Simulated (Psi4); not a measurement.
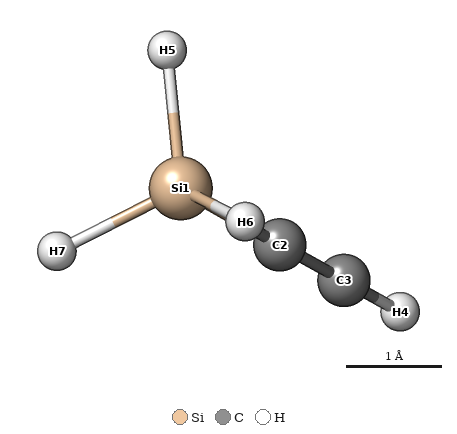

**Figure 1.** The structure as given in the input (ball-and-stick view, seen at a tilt; atoms are numbered from 1 in the order of the input).

Run report: C2H4Si, energy and gradient calculation

- system: C2H4Si (Si(CCH)H3)
- method: HF/cc-pVTZ-F12, RHF (Psi4 1.11)

The geometry comes from this level: GFN2-xTB.

## Log
```
Psi4 1.11 release

gradient() will perform analytic gradient computation.

   => Loading Basis Set <=

    Name: CC-PVTZ-F12
    Role: ORBITAL
    Keyword: BASIS

         ---------------------------------------------------------
                                   SCF
                              RHF Reference
                        1 Threads,   1525 MiB Core
         ---------------------------------------------------------

  ==> Geometry <==

    Molecular point group: c1
    Full point group: C1

    Geometry (in Bohr), charge = 0, multiplicity = 1:

       Center              X                  Y                   Z               Mass
    ------------   -----------------  -----------------  -----------------  -----------------
         SI           0.002035498137     0.004279062349    -2.076538364060    27.976926534650
         C           -0.012402011863     0.001028732349     1.416299125940    12.000000000000
         C            0.004511038137    -0.010536397651     3.687920005940    12.000000000000
         H            0.016321828137    -0.019115747651     5.676705565940     1.007825032230
         H            2.638467998137     0.012820622349    -2.920471154060     1.007825032230
         H           -1.315991781863     2.278394372349    -2.942354184060     1.007825032230
         H           -1.301346401863    -2.277678617651    -2.944848624060     1.007825032230

  Running in c1 symmetry.

  Rotational constants: A =      2.87609  B =      0.15972  C =      0.15971 [cm^-1]
  Rotational constants: A =  86222.87281  B =   4788.16261  C =   4788.03003 [MHz]
  Nuclear repulsion =   82.929912510301094

  Charge       = 0
  Multiplicity = 1
  Electrons    = 30
  Nalpha       = 15
  Nbeta        = 15

  ==> Algorithm <==

  SCF Algorithm Type is DF.
  DIIS enabled.
  MOM disabled.
  Fractional occupation disabled.
  Guess Type is SAD.
  Energy threshold   = 1.00e-08
  Density threshold  = 1.00e-08
  Integral threshold = 1.00e-12

  ==> Primary Basis <==

  Basis Set: CC-PVTZ-F12
    Blend: CC-PVTZ-F12
    Number of shells: 86
    Number of basis functions: 240
    Number of Cartesian functions: 272
    Spherical Harmonics?: true
    Max angular momentum: 3

   => Loading Basis Set <=

    Name: (CC-PVTZ-F12 AUX)
    Role: JKFIT
    Keyword: DF_BASIS_SCF

  ==> Integral Setup <==

  DFHelper Memory: AOs need 0.252 GiB; user supplied 1.118 GiB.
  SCF_SUBTYPE=INCORE selected. In-core MEM_DF algorithm will be used.
  Using in-core AOs.

  ==> MemDFJK: Density-Fitted J/K Matrices <==

    J tasked:                   Yes
    K tasked:                   Yes
    wK tasked:                   No
    Memory [MiB]:              1144
    Algorithm:                 Core
    Schwarz Cutoff:           1E-12
    Mask sparsity (%):       2.8958
    Fitting Condition:        1E-10

   => Auxiliary Basis Set <=

  Basis Set: (CC-PVTZ-F12 AUX)
    Blend: CC-PVQZ-JKFIT
    Number of shells: 148
    Number of basis functions: 564
    Number of Cartesian functions: 739
    Spherical Harmonics?: true
    Max angular momentum: 5

  Minimum eigenvalue in the overlap matrix is 1.2028339089E-05.
  Reciprocal condition number of the overlap matrix is 1.3163330033E-06.
    Using symmetric orthogonalization.

  ==> Pre-Iterations <==

  SCF Guess: Superposition of Atomic Densities via on-the-fly atomic UHF (no occupation information).

   -------------------------
    Irrep   Nso     Nmo
   -------------------------
     A        240     240
   -------------------------
    Total     240     240
   -------------------------

  ==> Iterations <==

                           Total Energy        Delta E     RMS |[F,P]|

   @DF-RHF iter SAD:  -365.92981020646062   -3.65930e+02   0.00000e+00
   @DF-RHF iter   1:  -366.89966646847768   -9.69856e-01   1.61248e-03 DIIS/ADIIS
   @DF-RHF iter   2:  -366.97442548419730   -7.47590e-02   6.30900e-04 DIIS/ADIIS
   @DF-RHF iter   3:  -366.98731550620948   -1.28900e-02   1.51074e-04 DIIS/ADIIS
   @DF-RHF iter   4:  -366.98852814509797   -1.21264e-03   7.12526e-05 DIIS
   @DF-RHF iter   5:  -366.98873973270031   -2.11588e-04   1.69661e-05 DIIS
   @DF-RHF iter   6:  -366.98875133326243   -1.16006e-05   3.15261e-06 DIIS
   @DF-RHF iter   7:  -366.98875191291143   -5.79649e-07   6.06947e-07 DIIS
   @DF-RHF iter   8:  -366.98875193953336   -2.66219e-08   1.16853e-07 DIIS
   @DF-RHF iter   9:  -366.98875194069126   -1.15790e-09   2.00697e-08 DIIS
   @DF-RHF iter  10:  -366.98875194072184   -3.05818e-11   3.11609e-09 DIIS
  Energy and wave function converged.

  ==> Post-Iterations <==

    Orbital Energies [Eh]
    ---------------------

    Doubly Occupied:

       1A    -68.787685     2A    -11.238802     3A    -11.219136
       4A     -6.135577     5A     -4.242236     6A     -4.241912
       7A     -4.241909     8A     -1.027070     9A     -0.780644
      10A     -0.716909    11A     -0.555251    12A     -0.505736
      13A     -0.505700    14A     -0.403501    15A     -0.403455

    Virtual:

      16A      0.038537    17A      0.041116    18A      0.047827
      19A      0.047833    20A      0.063255    21A      0.089875
      22A      0.089979    23A      0.122384    24A      0.122600
      25A      0.126650    26A      0.146120    27A      0.146890
      28A      0.148022    29A      0.173527    30A      0.187795
      31A      0.187925    32A      0.192896    33A      0.249041
      34A      0.262085    35A      0.262410    36A      0.267755
      37A      0.325958    38A      0.356565    39A      0.356857
      40A      0.385692    41A      0.388428    42A      0.388647
      43A      0.446452    44A      0.458245    45A      0.458356
      46A      0.483900    47A      0.504834    48A      0.512872
      49A      0.513172    50A      0.521363    51A      0.532156
      52A      0.532385    53A      0.538267    54A      0.579662
      55A      0.629903    56A      0.629944    57A      0.650697
      58A      0.650942    59A      0.702764    60A      0.704539
      61A      0.706223    62A      0.760917    63A      0.764261
      64A      0.764998    65A      0.812795    66A      0.813445
      67A      0.825603    68A      0.883646    69A      0.923802
      70A      0.957591    71A      0.958217    72A      1.008338
      73A      1.020288    74A      1.020637    75A      1.020931
      76A      1.066454    77A      1.066647    78A      1.096317
      79A      1.096964    80A      1.122971    81A      1.171604
      82A      1.173270    83A      1.183018    84A      1.195859
      85A      1.197213    86A      1.236008    87A      1.292902
      88A      1.294116    89A      1.334589    90A      1.345070
      91A      1.386207    92A      1.386742    93A      1.403918
      94A      1.443569    95A      1.468442    96A      1.518772
      97A      1.519225    98A      1.542851    99A      1.554619
     100A      1.590279   101A      1.590518   102A      1.642688
     103A      1.642712   104A      1.692269   105A      1.697168
     106A      1.724955   107A      1.792023   108A      1.792491
     109A      1.829025   110A      1.829899   111A      1.887046
     112A      1.888220   113A      1.900151   114A      1.902246
     115A      1.902475   116A      1.936945   117A      1.973277
     118A      1.974205   119A      1.996079   120A      2.038009
     121A      2.063051   122A      2.078948   123A      2.079327
     124A      2.128983   125A      2.129461   126A      2.130537
     127A      2.159452   128A      2.159681   129A      2.199631
     130A      2.220507   131A      2.222568   132A      2.309334
     133A      2.359789   134A      2.360109   135A      2.370760
     136A      2.386700   137A      2.387566   138A      2.447029
     139A      2.448284   140A      2.557871   141A      2.559210
     142A      2.582891   143A      2.584870   144A      2.597742
     145A      2.617860   146A      2.623824   147A      2.625616
     148A      2.785794   149A      2.786469   150A      2.794696
     151A      2.861717   152A      2.925824   153A      2.926708
     154A      3.045148   155A      3.106056   156A      3.108647
     157A      3.127806   158A      3.187690   159A      3.247079
     160A      3.248057   161A      3.267998   162A      3.271345
     163A      3.319687   164A      3.415429   165A      3.418600
     166A      3.434778   167A      3.505418   168A      3.505686
     169A      3.523566   170A      3.681383   171A      3.933567
     172A      3.934212   173A      4.040945   174A      4.510557
     175A      4.511986   176A      4.524483   177A      4.529588
     178A      4.746490   179A      4.746700   180A      4.795416
     181A      4.828803   182A      4.844586   183A      4.974405
     184A      4.976323   185A      5.010363   186A      5.417164
     187A      5.418530   188A      5.419416   189A      5.512325
     190A      5.514165   191A      5.561423   192A      5.561463
     193A      5.581005   194A      5.624861   195A      5.626403
     196A      5.682329   197A      5.726742   198A      5.728389
     199A      5.949885   200A      6.107010   201A      6.107595
     202A      6.153903   203A      6.155044   204A      6.386299
     205A      6.519156   206A      6.938683   207A      6.939113
     208A      7.086409   209A      7.772463   210A      7.772681
     211A      8.012180   212A      8.013548   213A      8.203664
     214A      8.327212   215A      8.327940   216A      8.492121
     217A      8.492525   218A      8.661925   219A      8.870976
     220A      8.872831   221A      9.273675   222A      9.485924
     223A      9.810072   224A     10.058850   225A     10.060799
     226A     10.233162   227A     10.233751   228A     10.316889
     229A     12.179616   230A     18.940836   231A     18.940988
     232A     19.151716   233A     20.914435   234A     20.915625
     235A     21.339795   236A     21.340801   237A     21.767579
     238A     22.352203   239A     22.863658   240A     26.314222

    Final Occupation by Irrep:
              A
    DOCC [    15 ]
    NA   [    15 ]
    NB   [    15 ]

  @DF-RHF Final Energy:  -366.98875194072184

   => Energetics <=

    Nuclear Repulsion Energy =             82.9299125103010937
    One-Electron Energy =                -669.8262781708440343
    Two-Electron Energy =                 219.9076137198211427
    Total Energy =                       -366.9887519407218406

Computation Completed

Properties will be evaluated at   0.000000,   0.000000,   0.000000 [a0]

Properties computed using the SCF density matrix

 Multipole Moments:

 ------------------------------------------------------------------------------------
     Multipole            Electronic (a.u.)      Nuclear  (a.u.)        Total (a.u.)
 ------------------------------------------------------------------------------------

 L = 1.  Multiply by 2.5417464519 to convert [e a0] to [Debye]
 Dipole X            :         -0.0137198            0.0186028            0.0048829
 Dipole Y            :          0.0009269           -0.0027185           -0.0017916
 Dipole Z            :          1.6461006           -1.5771907            0.0689099
 Magnitude           :                                                    0.0691059

 ------------------------------------------------------------------------------------

	total time  =          7 seconds =       0.12 minutes

         ------------------------------------------------------------
                                   SCF GRAD
         ------------------------------------------------------------

  ==> Geometry <==

    Molecular point group: c1
    Full point group: C1

    Geometry (in Bohr), charge = 0, multiplicity = 1:

       Center              X                  Y                   Z               Mass
    ------------   -----------------  -----------------  -----------------  -----------------
         SI           0.002035498137     0.004279062349    -2.076538364060    27.976926534650
         C           -0.012402011863     0.001028732349     1.416299125940    12.000000000000
         C            0.004511038137    -0.010536397651     3.687920005940    12.000000000000
         H            0.016321828137    -0.019115747651     5.676705565940     1.007825032230
         H            2.638467998137     0.012820622349    -2.920471154060     1.007825032230
         H           -1.315991781863     2.278394372349    -2.942354184060     1.007825032230
         H           -1.301346401863    -2.277678617651    -2.944848624060     1.007825032230

  Nuclear repulsion =   82.929912510301094

  ==> Basis Set <==

  Basis Set: CC-PVTZ-F12
    Blend: CC-PVTZ-F12
    Number of shells: 86
    Number of basis functions: 240
    Number of Cartesian functions: 272
    Spherical Harmonics?: true
    Max angular momentum: 3

  ==> DFJKGrad: Density-Fitted SCF Gradients <==

    Gradient:                    1
    J tasked:                  Yes
    K tasked:                  Yes
    wK tasked:                  No
    Integrals threads:           1
    Memory [MiB]:             1144
    Schwarz Cutoff:          1E-12
    Fitting Condition:       1E-10

   => Auxiliary Basis Set <=

  Basis Set: (CC-PVTZ-F12 AUX)
    Blend: CC-PVQZ-JKFIT
    Number of shells: 148
    Number of basis functions: 564
    Number of Cartesian functions: 739
    Spherical Harmonics?: true
    Max angular momentum: 5

  -Total Gradient:
     Atom            X                  Y                   Z
    ------   -----------------  -----------------  -----------------
       1        0.000023146898     0.000022128077    -0.010337115275
       2       -0.000618277536     0.000314074920    -0.029275377153
       3        0.000480036431    -0.000273738857     0.035171898323
       4        0.000005442879     0.000012430721    -0.002536058777
       5       -0.001438293247    -0.000020409857     0.002328894009
       6        0.000786309558    -0.001396600180     0.002332970207
       7        0.000761635018     0.001342115174     0.002314788671

	total time  =          6 seconds =       0.10 minutes

    Psi4 run time: 0:00:12.35
```

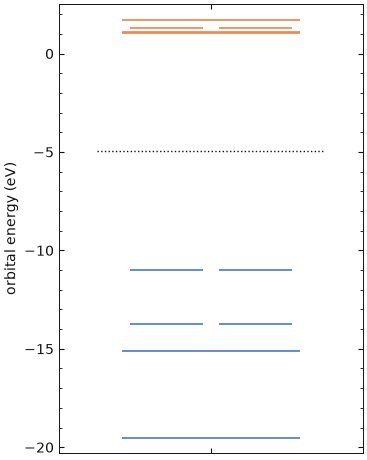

**Figure 2.** Orbital energies near the frontier; the dotted line parts filled from empty levels, and levels within 0.02 eV of each other stand side by side. Highest filled −10.98 eV, lowest empty 1.05 eV, 12.03 eV apart.

This output came from the following input.

## The input (job.json)
```
{
 "schema_name": "qcschema_input",
 "schema_version": 1,
 "molecule": {
  "schema_name": "qcschema_molecule",
  "schema_version": 2,
  "symbols": ["Si", "C", "C", "H", "H", "H", "H"],
  "geometry": [-0.00247554, 0.00582036, -2.06178569, -0.01691305, 0.00257003, 1.4310518, 0.0, -0.0089951, 3.70267268, 0.01181079, -0.01757445, 5.69145824, 2.63395696, 0.01436192, -2.90571848, -1.32050282, 2.27993567, -2.92760151, -1.30585744, -2.27613732, -2.93009595],
  "molecular_charge": 0,
  "molecular_multiplicity": 1
 },
 "driver": "gradient",
 "model": {
  "method": "scf",
  "basis": "cc-pVTZ-F12"
 },
 "keywords": {
  "reference": "rhf",
  "guess": "sad",
  "maxiter": 100
 }
}
```

Command:
```bash
psi4 --qcschema job.json -n 1 --memory 1600MB
```

## Results in brief

```json
{"quantity": "outcome", "value": "converged"}
{"quantity": "total energy", "value": "−366.988752 hartree"}
{"quantity": "basis functions", "value": "240"}
{"quantity": "largest force", "value": "1.809 eV/Å"}
{"quantity": "HOMO", "value": "−10.98 eV"}
{"quantity": "LUMO", "value": "1.05 eV"}
{"quantity": "dipole moment", "value": "0.18 D"}
{"quantity": "hardware", "value": "1 thread of AMD EPYC (Zen 3), 192 GiB of memory available, shared host"}
{"quantity": "wall time", "value": "14 s"}
{"quantity": "peak memory", "value": "0.58 GiB"}
```

## Remarks

Settings noted for this run: guess set to sad.
